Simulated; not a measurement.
# Monolayer CrBrCl (1H type, a generated structure): relaxation and tunnelling images, part 3 of 3

The task: relax monolayer CrBrCl (1H type, a generated structure) and compute the vacuum tail of its states by energy, as an STM tip samples it.

DFT PBE+D3(BJ), scalar-relativistic, plane waves, PAW. The steps go on from the part before.

**5. Densities by energy window**

The windows are in eV from the zero of bias; a denser mesh resolves them.

File input.yaml:

```yaml
crystal:
  lattice:
    - [3.5445381615, 0.0, 0.0]
    - [-1.7722690807, 3.0696600925, 0.0]
    - [0.0, 0.0, 23.1995008848]
  atoms:
    - { symbol: Cr, position: [0.0, 0.0, 0.5041514717], spin: 3.82 }
    - { symbol: Cl, position: [0.3333333333, 0.6666666667, 0.5689562439] }
    - { symbol: Br, position: [0.3333333333, 0.6666666667, 0.4310437561] }
basis:
  ecutwfc: 420
  fft_grid_basis: typed
kpoints:
  mp_grid: { grid: [24, 24, 1] }
hamiltonian:
  xc: pbe
  dispersion: d3bj
scf:
  occupations: { method: gaussian, width: 0.05 }
output:
  forces: true
  eigenvalues: true
  populations: true
  band_densities:
    - { e_range: [-2.0, -1.0] }
    - { e_range: [-1.0, -0.5] }
    - { e_range: [-0.5, -0.25] }
    - { e_range: [-0.25, 0.0] }
    - { e_range: [0.0, 0.25] }
    - { e_range: [0.25, 0.5] }
    - { e_range: [0.5, 1.0] }
    - { e_range: [1.0, 1.5] }
  band_residual_tolerance: 1.0e-05
  write_potential: true
  elf: true
  write_density: true
  volumetric_format: npy
efield:
  axis: 3
  dipole_correction: true
  ramp_width: 0.04
magnetization:
  spin_polarized: true
checkpoint:
  read: start.run
  write: ck
  compress: false
  write_wavefunctions: false
  write_every: 100000
```

Run with:

```
$ dft run input.yaml --threads 1 --pin off --max-ram 2211MiB --backend cpu --events-out ev --progress --plain --runs-dir out
```

Log:

```text
Warning: checkpoint.read: spin seed differs: saved 6eeecfacd20d…, current c1c4d12eab85…; the loaded state replaces the seed-built initial guess (but the starting_ns of a DFT+U solve that opens without the state's occupation matrices), so the run may converge into the producing seed's basin, or, where the symmetry group that follows from this deck's starting moments and starting_ns does not hold the saved magnetisation, lose that magnetisation at its first build. Where atoms have moved since the state was saved, this difference can also decide whether moments are moved with them. A self-consistent run of this deck without the state starts from its starting moments and, under a DFT+U term, its starting_ns
Warning: RAYON_NUM_THREADS=1 ignored (pool sized by the plan → 1); use --threads N
Engine: dft, aarch64-unknown-linux-gnu
Pseudopotentials: kind: paw
Pseudopotential: Cr, paw, valence charge 14, recommended cutoff 420 eV (normal), Cr.paw
Pseudopotential: Cl, paw, valence charge 7, recommended cutoff 420 eV (normal), Cl.paw
Pseudopotential: Br, paw, valence charge 7, recommended cutoff 420 eV (normal), Br.paw
Functional definition: PBE
  parameter kappa = 0.804
  parameter beta = 0.06672455060314922
  exchange = pbe_x(kappa = kappa, mu = beta*pi^2/3)
  correlation = pbe_c(beta = beta)
Crystal: 3 atoms, lattice volume = 252.423 Å³
Basis set: ecut = 420 eV, 4895 PW (Γ), exchange–correlation on 48×48×320 points (8 copies of the dense FFT grid, shifted against one another)
Bands: 20, of which v1, the nominal top of the filled ones, is band 14 counted from 1 (13 counted from 0)
Symmetry: 6 space group operations
k-points: 61 of 576 (time reversal used)
Non-local potential: Cr, projectors of the file, l = 0: 3, l = 1: 2, l = 2: 3, l = 3: 1
Non-local potential: Cl, projectors of the file, l = 0: 2, l = 1: 2, l = 2: 2
Non-local potential: Br, projectors of the file, l = 0: 2, l = 1: 2, l = 2: 2
PAW form: soft (Blöchl's): semilocal exchange-correlation on the pseudo side does not see the compensation charge
PAW one-centre angular grid: Cr, 590 points (default); XC on 64 Gauss nodes
PAW one-centre angular grid: Cl, 110 points (default); XC on 64 Gauss nodes
PAW one-centre angular grid: Br, 110 points (default); XC on 64 Gauss nodes
Initial density: read from a saved state, or passed on in memory by an earlier SCF of this step, an earlier step, the calling program or the single point that the run made first
Stability of the state it starts from, as read at its close in the collinear treatment: not read, because the mixer in use, unlike msr1, does not test its closes by its own steps (another_mixer); its run was given moments
Starting moments: Σ|m| = 3.82 μB on 1 of 3 sites; this step starts from the density that it was given
Initial wavefunctions: pseudopotential atomic-orbital guess
Functional: x = pbe(κ = 0.804, μ = 0.2195149727645171), c = pbe(β = 0.06672455060314922)
iter 1 solved again at ethr=1.28e-6 eV; its pass at ethr=3.10e-3 eV (dr2=3.58e-4 eV) is discarded
SCF iter   1: F=—  HF=-7242.792962 eV  |F-HF|=—  |Δ(HF+E_count)|=         —  Δρ=7.30e-5 (↑7.30e-5 ↓1.33e-6)  dr2=1.48e-5  dr2_m=3.16e-6  M=4.000 μB ∫|m|=4.049 μB  β_m=1.20  ethr=1.28e-6  p=-0.022 e·Å  D=-1.54e-2 V/Å  ΔV_dip=0.36 eV  dr2_dipole=3.06e-7  V_vac-E_F(+/−)=5.25/4.89 eV  ⟨swp⟩=3.7  Hψ=23866  notcnv=0
efield: sawtooth ramp at fractional position 0.9800 (handed on by an earlier solve), width 0.0400; the density the first Hamiltonian is built on has a dipole p = -0.022 e·Å; the dipole correction subtracts the counter field D = -1.54e-2 V/Å, which shifts the + side's vacuum level by +0.36 eV against the − side's; the planar-averaged density in the ramp window peaks in size at 2.7e-6 e/Å³
preconditioner: auto → LDOS  [metal: Δε(μ)=0.003 eV  Ē_g=9.576 eV  σ=0.050 eV  W_gap=0.03  n_scr=12 (ndim 8)  ℏωp=10.5 eV  f_vac=0.708  D(μ)=3.34/eV (n_scr^D=10)]
spin=Collinear: LDOS preconditioning applied to the charge; magnetization (m = ρ↑ − ρ↓) channel mixes plain (no charge-response kernel on spin).
SCF iter   2: F=—  HF=-7242.792992 eV  |F-HF|=—  |Δ(HF+E_count)|=   2.92e-5  Δρ=2.80e-5 (↑2.70e-5 ↓2.80e-5)  dr2=9.36e-6  dr2_m=1.56e-8  M=4.000 μB ∫|m|=4.049 μB  β_m=0.35  ethr=5.29e-8  p=-0.021 e·Å  D=-1.54e-2 V/Å  ΔV_dip=0.36 eV  dr2_dipole=2.73e-7  V_vac-E_F(+/−)=5.25/4.89 eV  ⟨swp⟩=2.1  Hψ=3542  notcnv=0
density mixer auto → msr1: a metal under ldos (density of states about μ 1.08 of a free-electron gas's, 12 screened modes)
SCF iter   3: F=—  HF=-7242.792990 eV  |F-HF|=—  |Δ(HF+E_count)|=   1.89e-6  Δρ=3.03e-5 (↑7.01e-6 ↓3.03e-5)  dr2=5.01e-6  dr2_m=3.95e-7  M=4.000 μB ∫|m|=4.049 μB  β_m=0.68  ethr=3.34e-8  p=-0.021 e·Å  D=-1.54e-2 V/Å  ΔV_dip=0.36 eV  dr2_dipole=2.00e-7  V_vac-E_F(+/−)=5.25/4.90 eV  ⟨swp⟩=1.0  Hψ=2464  notcnv=0
SCF iter   4: F=—  HF=-7242.792989 eV  |F-HF|=—  |Δ(HF+E_count)|=   1.88e-7  Δρ=9.06e-6 (↑8.51e-6 ↓9.06e-6)  dr2=1.13e-6  dr2_m=1.67e-9  M=4.000 μB ∫|m|=4.049 μB  β_m=0.74  ethr=1.79e-8  p=-0.021 e·Å  D=-1.54e-2 V/Å  ΔV_dip=0.36 eV  dr2_dipole=5.14e-8  V_vac-E_F(+/−)=5.25/4.90 eV  ⟨swp⟩=1.8  Hψ=3193  notcnv=0
SCF iter   5: F=—  HF=-7242.792990 eV  |F-HF|=—  |Δ(HF+E_count)|=   4.44e-7  Δρ=4.68e-6 (↑4.09e-6 ↓4.68e-6)  dr2=5.49e-7  dr2_m=1.11e-8  M=4.000 μB ∫|m|=4.049 μB  β_m=0.63  ethr=4.05e-9  p=-0.022 e·Å  D=-1.54e-2 V/Å  ΔV_dip=0.36 eV  dr2_dipole=9.14e-9  V_vac-E_F(+/−)=5.25/4.89 eV  ⟨swp⟩=2.0  Hψ=3355  notcnv=0
SCF iter   6: F=-7242.792990 eV  HF=-7242.792990 eV  |F-HF|=5.84e-8  |Δ(HF+E_count)|=   2.03e-7  Δρ=1.45e-6 (↑1.07e-6 ↓1.45e-6)  dr2=1.74e-8  dr2_m=1.65e-9  M=4.000 μB ∫|m|=4.049 μB  ethr=3.57e-10  p=-0.022 e·Å  D=-1.54e-2 V/Å  ΔV_dip=0.36 eV  dr2_dipole=3.08e-11  V_vac-E_F(+/−)=5.25/4.89 eV  ⟨swp⟩=17.2  Hψ=22272  notcnv=0
SCF 1 converged in 6 iterations: F = -7242.792990 eV  dr2 = 1.74e-8
WARN: The output density's exchange-correlation potential varies sharply where the density is thin. Do not read a vacuum level from v_tot or v_xc, or from such a field of the output density. On a cell that repeats whose density bears no net charge and no dipole along the vacuum's axis use v_es (v_loc + v_h of the components); under efield.dipole_correction with no amplitude use v_es + v_field, which holds any external_charges[].barrier, or the levels of the report's work_function block, which leave it out; under a non-zero efield.amplitude the vacuum is tilted and has no level; on a cell that repeats and bears such a dipole with no correction it is tilted too, and efield.dipole_correction with no amplitude gives each side of its ramp a level where efield: is served; in a cell that repeats whose density bears a net charge (total_charge, or a fill off its count) it is curved and has none; of a slab under crystal.periodic whose density bears no net charge use v_es, which has a level on each side, short of where the two are joined; of another it falls or rises all the way out and has none; of a slab beside external_charges read slab_vacuum_level instead, which it has where they leave it neutral. The grid or the basis barely resolves most such structure, and the values can differ between equally converged runs; as a rule a tighter scf.convergence.dr2_threshold does not remove it. Where the density itself ripples (under the LDA too) a higher basis.ecutwfc lessens it. The files hold the spikes' plane waves up to the density's cutoff. Files: v_tot_of_output_density and the like, and their columns of v_z.tsv (output.write_potential); v_xc_of_output_density and the like, and their columns of v_comp_z.tsv (output.write_potential_components). Measured: with its Gaussian average of σ = 0.25 Å subtracted twice, the exchange-correlation potential is over 0.1 eV at 42 of the grid points where the equally averaged density (valence and model cores) is under 1e-3 e/Å³, and 0.175 eV at the most among them, at an averaged density of 8.5e-10 e/Å³. The input density's (outcome.potential() and, of a run that writes arrays, v_tot and v_xc) is over 0.1 eV, so measured, at 343 points of its own thin density, 0.378 eV at the most. See output.write_potential in the manual, Limitations
SCF converged after 6 iterations
Magnetization: 4.0000 μB (16.0000 up, 12.0000 down)
Absolute magnetization: 4.0495 μB (∫|ρ↑−ρ↓|, with the PAW one-centre terms)
Spin contamination: 0.0507 ħ² per cell (⟨S²⟩ above its minimum at these occupations)
Per-site moments (μB) at R_I (Å): [(3.4777320187375476, 1.0474774432102318), (0.019285585644297238, 1.0474774432102318), (-0.012336522380847124, 1.0963924847408457)]
Free energy (F): -7242.792990 eV
Harris-Foulkes:  -7242.792990 eV  (|F-HF|=5.84e-8)
Internal energy: -7242.788819 eV  (E = F + TS)
E sigma→0 (E₀):  -7242.790905 eV
Entropy (-TS):   -0.004171 eV (-1.390 meV/atom)
Fermi energy:    -1.845280 eV
Dipole field:    D = -0.015431 V/Å  (p = -0.021526 e·Å, saw-weighted, corrected)
Work function:   Φ+ = 5.2524 eV   Φ− = 4.8944 eV
Levels:          The Fermi level and band energies are counted from a zero that moves with the ramp; work functions are not
--- Per-component energies (eV) ---
  E_band       = -566.433809
  E_kinetic    = 635.502052
  E_local      = -19072.388270  (includes V_loc(G=0)·N_el)
  E_nonlocal   = 185.047891
  E_hartree    = 9170.128625
  E_xc         = -508.342475
  E_vxc        = -399.759201  (∫ρ·V_xc dr)
  E_paw        = -4106.275367  (= ΣΔE_a)
  E_vpaw       = -255.103501  (= ΣTr[D̂ρ^β])
  E_aug_tail   = 0.000461  (compensation charges beyond the density's cutoff)
  E_efield     = 0.000166  (sawtooth field / dipole correction)
  E_vefield    = 0.021139  (∫n·V_field dr)
  E_ewald      = 6454.246633
  E_disp       = -0.708536  (pairwise vdW)
  E_smearing   = -0.004171  (= −TS)
  E_closure    = 0.000000  (closes the sum)
  Σ components = -7242.792990   (vs F -7242.792990, Δ=0.00e0)
--- Forces (eV/Å), atoms counted from 1 ---
  atom   1  Cr     0.00000000    -0.00000000     0.00910840
  atom   2  Cl    -0.00000000    -0.00000000    -0.01264064
  atom   3  Br    -0.00000000    -0.00000000     0.00351797
  max |Σ_I F_I| component: 1.43e-5 eV/Å
--- Band table (eV; the first three rows and the last of 122) ---
  k-point 0 ↑: bands = ["-74.7479", "-46.2406", "-46.0732", "-46.0732", "-18.3807", "-17.7647", "-8.0100", "-5.7059", "-5.7059", "-5.2015", "-4.6382", "-4.6382", "-3.3929", "-2.3158", "-2.3158", "-2.1286", "-2.1286", "0.4788", "2.5332", "2.9562"]
  k-point 1 ↑: bands = ["-74.7479", "-46.2405", "-46.0736", "-46.0733", "-18.3709", "-17.7566", "-7.9945", "-5.7577", "-5.7075", "-5.2009", "-4.6824", "-4.6545", "-3.4027", "-2.3244", "-2.3151", "-2.1610", "-2.1253", "0.5574", "2.5740", "2.9890"]
  k-point 2 ↑: bands = ["-74.7478", "-46.2404", "-46.0746", "-46.0736", "-18.3423", "-17.7326", "-7.9488", "-5.9016", "-5.7131", "-5.2130", "-4.8052", "-4.7001", "-3.4315", "-2.3454", "-2.3229", "-2.2355", "-2.1063", "0.7713", "2.6844", "3.0818"]
  k-point 60 ↓: bands = ["-70.9950", "-42.7513", "-42.2884", "-42.2848", "-17.6623", "-17.1236", "-7.0516", "-6.9020", "-6.6135", "-6.5845", "-6.2654", "-4.8031", "-0.1612", "0.4740", "0.6868", "0.8662", "1.2512", "3.6793", "4.0005", "6.5609"]
--- Löwdin populations: 3 sites ---
  site symbol       q [e]    m [muB]
     0     Cr     13.2261     3.8956
     1     Cl      7.3621     0.0410
     2     Br      7.2516     0.0075
  spilling = 0.005722 (of n_electrons = 28.000000)
--- Band densities, each state counted as filled ---
  window                                       electrons  max residual (eV)  cut levels
  e_range: [-2, -1]                  1.211806 + 0.000000             7.0e-9           0
  e_range: [-1, -0.5]                1.583333 + 0.000000             6.0e-9           0
  e_range: [-0.5, -0.25]             0.635417 + 0.000000             6.9e-9           0
  e_range: [-0.25, 0]                0.604167 + 0.000000             1.4e-8           0
  e_range: [0, 0.25]                 0.965278 + 0.000000             4.6e-6           0
  e_range: [0.25, 0.5]               0.000000 + 0.000000                  -           0
  e_range: [0.5, 1]                  0.000000 + 0.000000                  -           0
  e_range: [1, 1.5]                  0.000000 + 0.807292             3.3e-6           0
```

Run time: 87 s. Hardware: 1 thread of Arm Neoverse V1, shared host; peak memory 0.77 GiB.

This gives work function 5.25 eV (top face), 4.89 eV (bottom face); dipole along +c -0.022 e·Å per cell.

band_densities.tsv:

```
# window	n_electrons_up	n_electrons_dn	max_residual_ev	n_cut_levels
# fermi_ev = -1.845280
# range_zeros_ev = -1.845280 -1.845280
# range_zeros_ev: from where a range's energies are measured, in spin up and in spin down where the run solves two channels
e_range_-2_-1	1.211806	0.000000	6.992e-9	0
e_range_-1_-0.5	1.583333	0.000000	5.986e-9	0
e_range_-0.5_-0.25	0.635417	0.000000	6.855e-9	0
e_range_-0.25_0	0.604167	0.000000	1.369e-8	0
e_range_0_0.25	0.965278	0.000000	4.571e-6	0
e_range_0.25_0.5	0.000000	0.000000	-	0
e_range_0.5_1	0.000000	0.000000	-	0
e_range_1_1.5	0.000000	0.807292	3.324e-6	0
```

**6. Tersoff–Hamann images**

Images follow the Tersoff–Hamann model: the current is the local density of the sample's states between the Fermi level and the bias, at the tip's centre.

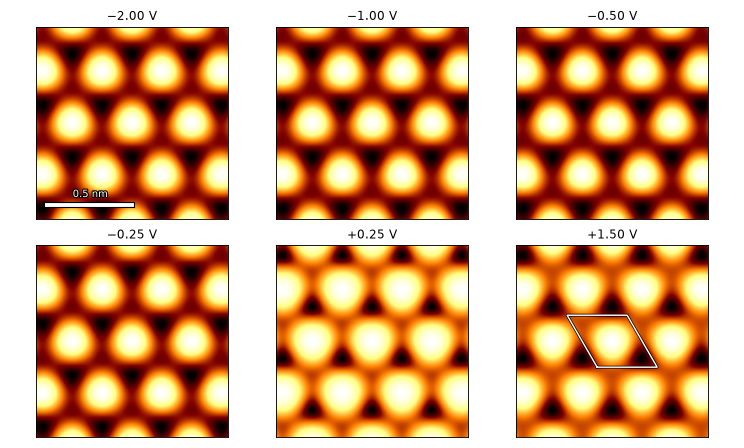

Constant-current images of monolayer CrBrCl (1H type, a generated structure) at 6 sample biases, each on its own colour scale; the last shows the surface cell.

How do the images change with bias?

```json
{"bias": "−2.00 V", "set point (e/Å³)": "2.8 × 10⁻⁵", "corrugation": "27 pm", "brightest over": "top Cl atoms"}
{"bias": "−1.00 V", "set point (e/Å³)": "2.5 × 10⁻⁵", "corrugation": "23 pm", "brightest over": "top Cl atoms"}
{"bias": "−0.50 V", "set point (e/Å³)": "1.6 × 10⁻⁵", "corrugation": "23 pm", "brightest over": "top Cl atoms"}
{"bias": "−0.25 V", "set point (e/Å³)": "6.5 × 10⁻⁶", "corrugation": "31 pm", "brightest over": "top Cl atoms"}
{"bias": "+0.25 V", "set point (e/Å³)": "4.8 × 10⁻⁶", "corrugation": "68 pm", "brightest over": "top Cl atoms"}
{"bias": "+1.50 V", "set point (e/Å³)": "8.7 × 10⁻⁶", "corrugation": "41 pm", "brightest over": "top Cl atoms"}
```

The slab has states at the Fermi level, though not all of them need reach the top face. Its work function (top face) is 5.25 eV.

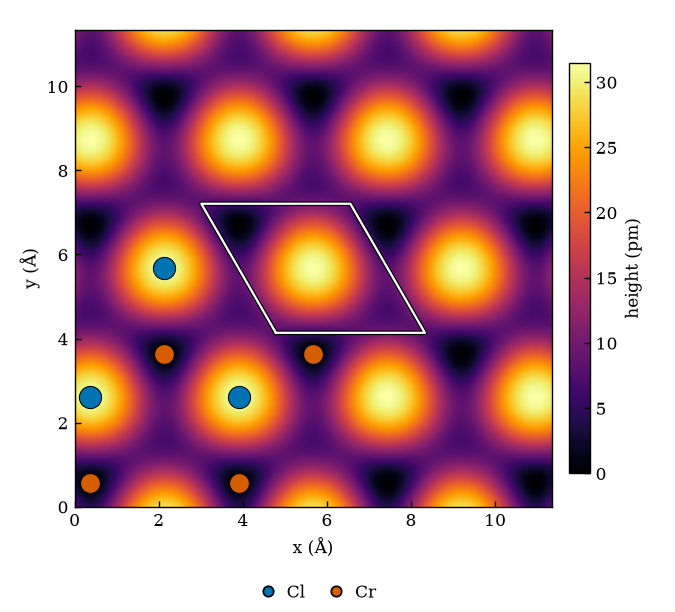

Constant-current image at a set point of 6.5 × 10⁻⁶ e/Å³, bias −0.25 V (filled states); exposed atoms are drawn over one corner and one cell is outlined.

The brightest spots lie over the top Cl atoms; the darkest points are over the Cr atoms about 1.5 Å below the slab's top atoms. The corrugation is 31 pm at a mean tip height of 3.0 Å.

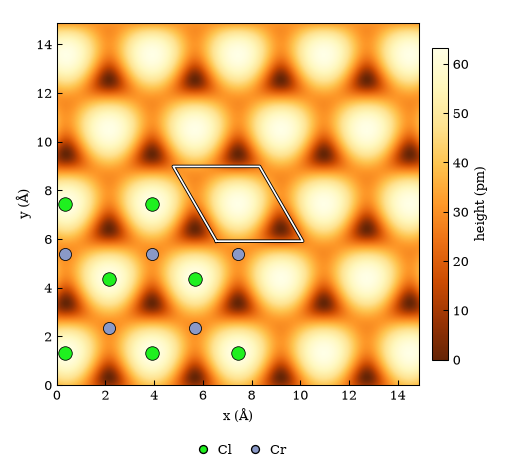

Constant-current image at a set point of 1.1 × 10⁻⁶ e/Å³, bias +0.25 V (empty states); exposed atoms are drawn over one corner and one cell is outlined.

The brightest spots lie over the top Cl atoms; the darkest points are over hollow sites. The corrugation is 63 pm at a mean tip height of 3.5 Å.

**7. More from the same densities**

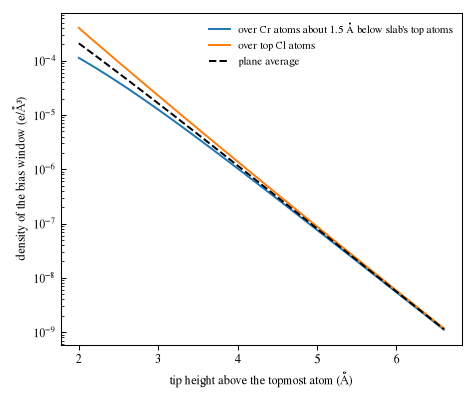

Approach curves over monolayer CrBrCl (1H type, a generated structure) at a sample bias of −0.50 V.

How fast does the current decay, and what apparent barrier height does that imply?

Near 4 Å the plane average falls as exp(−2.66 z/Å), a factor of 14 per ångström, which gives an apparent barrier of 6.7 eV (0.952 eV Å² times the slope squared). The vacuum level lies 5.25 eV above zero bias.

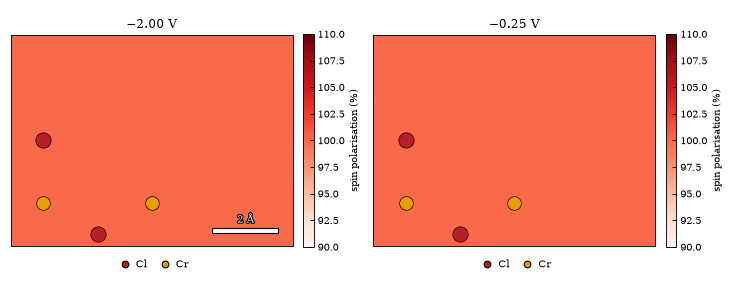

Spin polarisation (up minus down, over the sum) of the tunnelling density 3.0 Å above monolayer CrBrCl (1H type, a generated structure).

What would a spin-polarised tip see, and which atoms carry the moments?

At −2.00 V it is nearly uniform at +100 %. At −0.25 V it is nearly uniform at +100 %. The cell's net moment is 4.0 μB; the highest magnetic atoms carry +3.5 μB (Cr, 1.5 Å below the top).

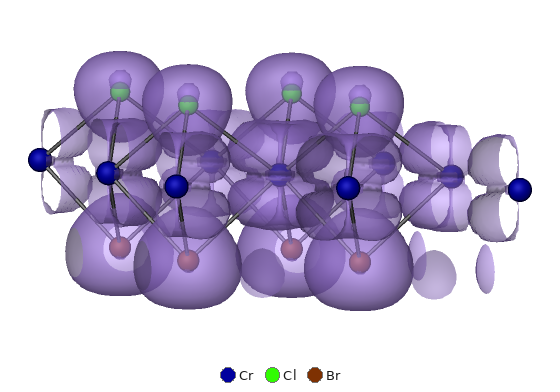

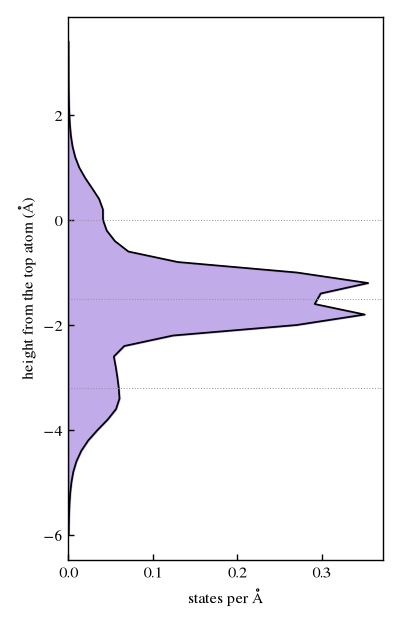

Density of all states between −0.25 and 0.00 eV from the Fermi level in monolayer CrBrCl (1H type, a generated structure): purple isosurface at 6.5 × 10⁻³ e/Å³, seen from the side, and its sum over planes (dotted lines mark the atomic planes).

The density is that of the smooth PAW orbitals, smoothed near the nuclei.

How is this energy window spread over the atomic planes?

The window holds 0.6 states per cell. Shares by plane, top to bottom: Cl 14 %, Cr 69 %, Br 17 %. 

**8. Outcome**

The summary covers parts 1 to 3.

```
                            quantity         value
             work function, top face       5.25 eV
         gap of the slab on its mesh  none (metal)
                              moment  4.00 μB/cell
corrugation at −0.25 V, tip 3.0 Å up         31 pm
corrugation at +0.25 V, tip 3.5 Å up         63 pm
```

At −0.25 V the brightest spots lie over the top Cl atoms; the darkest points are over the Cr atoms about 1.5 Å below the slab's top atoms. At +0.25 V the brightest spots lie over the top Cl atoms; the darkest points are over hollow sites. The model has an s-wave tip and no tip-sample forces. Semilocal functionals without U can misjudge the magnetic state of such a compound.
